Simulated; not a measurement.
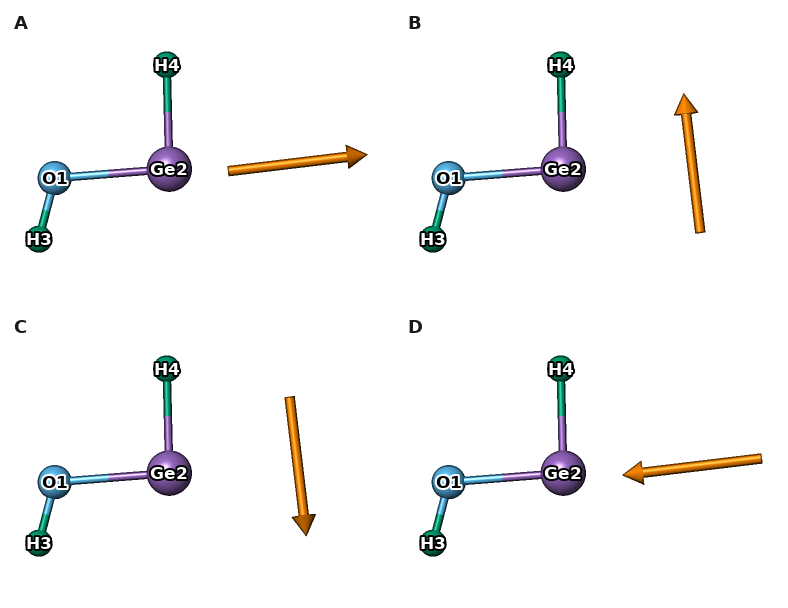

The same molecule four times, each with an arrow. Computed geometry: PBE-D4/def2-SVP optimisation. No frequency run is at hand to confirm it as a minimum. Level of theory: RKS PBE-D4/def2-SVP.

### Which arrow points along the dipole moment, from the negative to the positive end?

C. The dipole moment is 1.46 D; it points from the side of H4 to the side of H3 (the outermost atoms at the two ends).

The run behind this (4 atoms in its input) took 3.1 s on 2 threads of AMD EPYC 7R13. The host was shared with other jobs. The program was a development build.
